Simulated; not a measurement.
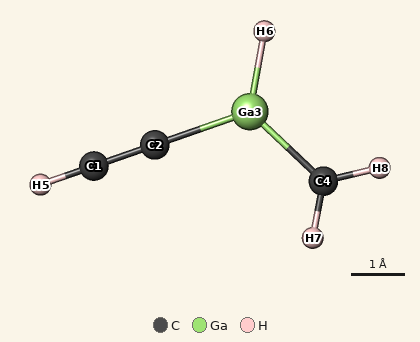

Figure 1. The input geometry (ball-and-stick view, seen on its broad side; atoms are numbered from 1 in the order of the input). Sticks mark near contacts. Bond lengths as drawn: C–C 1.23 Å, C–Ga 1.91 to 1.93 Å, C–H 1.08 to 1.10 Å and Ga–H 1.55 Å.

**C$_{3}$H$_{4}$Ga: single-point calculation**

System: C$_{3}$H$_{4}$Ga, multiplicity 2.
Method: PBE/def2-SVP, UKS.

The geometry was optimised with r2SCAN/def2-SVP.

The input:
```yaml
crystal:
  periodic: [false, false, false]
  atoms:
    - {symbol: C, position_ang: [1.527973, 0.790616, -2.125522]}
    - {symbol: C, position_ang: [0.971318, 0.741619, -1.035367]}
    - {symbol: Ga, position_ang: [0.101585, 0.666833, 0.667871]}
    - {symbol: C, position_ang: [-0.778091, -0.979770, 1.144215]}
    - {symbol: H, position_ang: [2.017107, 0.834406, -3.083292]}
    - {symbol: H, position_ang: [0.132889, 1.915832, 1.592763]}
    - {symbol: H, position_ang: [-0.794313, -1.857451, 0.485440]}
    - {symbol: H, position_ang: [-1.307369, -1.128687, 2.093993]}
basis:
  gaussian:
    orbitals: def2-SVP
hamiltonian:
  xc: pbe
magnetization:
  spin_polarized: true
  initial_magnetization: 1
```

Machine: 1 thread of Arm Neoverse V1, 24 GiB of memory available, shared host.

Launch command:
```bash
dft run job.yaml --threads 1 --pin off --max-ram 3480MiB --events-out events.jsonl --progress --plain --runs-dir runs
```

The program's output:
```
Functional definition: PBE
  name "PBE"
  parameter kappa = 0.804
  parameter beta = 0.06672455060314922
  exchange = pbe_x(kappa = kappa, mu = beta*pi^2/3)
  correlation = pbe_c(beta = beta)
1061 factors; their error is unknown
mean field evaluation 1: about -55518.6904 eV, gradient 4.6e1 eV
mean field evaluation 2: about -55493.9134 eV, gradient 7.9e1 eV
mean field evaluation 4: about -55527.8134 eV, gradient 1.5e1 eV
mean field evaluation 8: about -55529.0155 eV, gradient 2.0e-1 eV
mean field evaluation 16: about -55528.9763 eV, gradient 4.2e-4 eV
mean field -55528.97625189 eV, -2040.6522383648 hartree, gradient 4.2e-5 eV, S^2 0.753088; 0 other end points of the search recorded, 0 dependent functions left out
reference -55528.97629008 eV, -2040.6522397686 hartree; 27, 26 occupied and 67, 68 virtual orbitals, 1061 factors
Total energy: -55528.97629008 eV, -2040.6522397686 hartree
```

Summary:

- outcome: converged
- total energy: −2040.652240 hartree
- basis functions: 94
- ⟨S²⟩: 0.753
- SCF solution under orbital rotations: stable
- wall time: 3.6 s
- peak memory: 0.14 GiB
